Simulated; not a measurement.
System: Gd2SO2, space group P-3m1, 5 atoms in the cell.

```cif
data_structure
_symmetry_space_group_name_H-M 'P-3m1'
_symmetry_Int_Tables_number 164
_cell_length_a 3.8864
_cell_length_b 3.8864
_cell_length_c 6.6195
_cell_angle_alpha 90.000
_cell_angle_beta 90.000
_cell_angle_gamma 120.000
_cell_volume 86.59
loop_
_atom_site_label
_atom_site_type_symbol
_atom_site_symmetry_multiplicity
_atom_site_Wyckoff_symbol
_atom_site_fract_x
_atom_site_fract_y
_atom_site_fract_z
_atom_site_occupancy
Gd1 Gd 2 d 0.33333 0.66667 0.28000 1
O1 O 2 d 0.33333 0.66667 0.63000 1
S1 S 1 a 0.00000 0.00000 0.00000 1
```

Computed with an electronic-structure code: DFT PBE, scalar-relativistic, plane waves, PAW, spin-polarised, 6×6×4 k mesh, 420 eV cutoff, Gaussian smearing of 0.1 eV.

How will the Gd f shell be filled?

Counting eigenvalues over 0.6 as filled, Gd has 7 filled f states (f⁷), 7 up and 0 down; the eigenvalues sum to 7.1. The small eigenvalues come from mixing with neighbours' orbitals.

The run may have settled in a state above the lowest, so this need not be the ground state. The k mesh is coarse for this system. Spin-orbit coupling is left out, which matters for Gd. Open shells can settle in several states, and this one need not be the lowest.

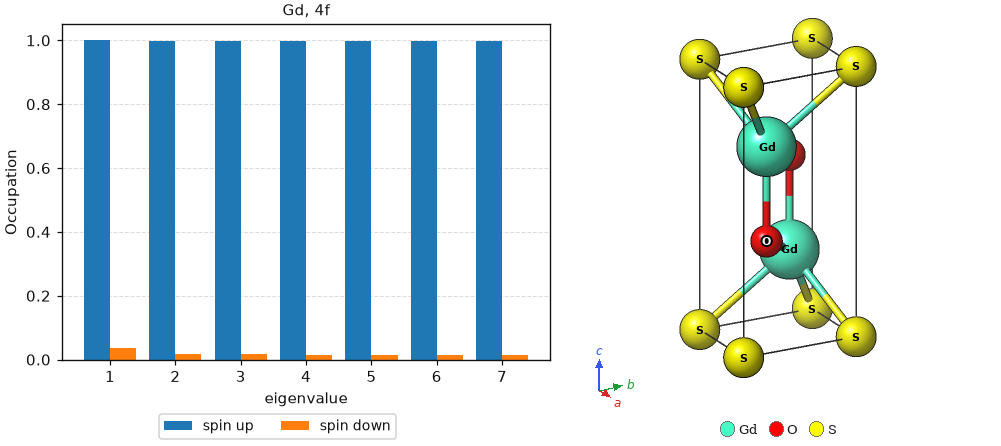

Eigenvalues of the local occupation matrix of the f shell (Löwdin-orthogonalised atomic projectors). The structure is drawn too.

The PBE single point behind this (5 atoms in its input) took 3.3 s of wall time on 8 threads of Arm Neoverse V1, with a peak memory of 0.56 GiB. The command was `dft run input.yaml --threads 8 --pin off --max-ram 14336MiB --backend cpu --events-out ev --progress --plain --runs-dir out`. The host was shared with other jobs. The program was a development build.
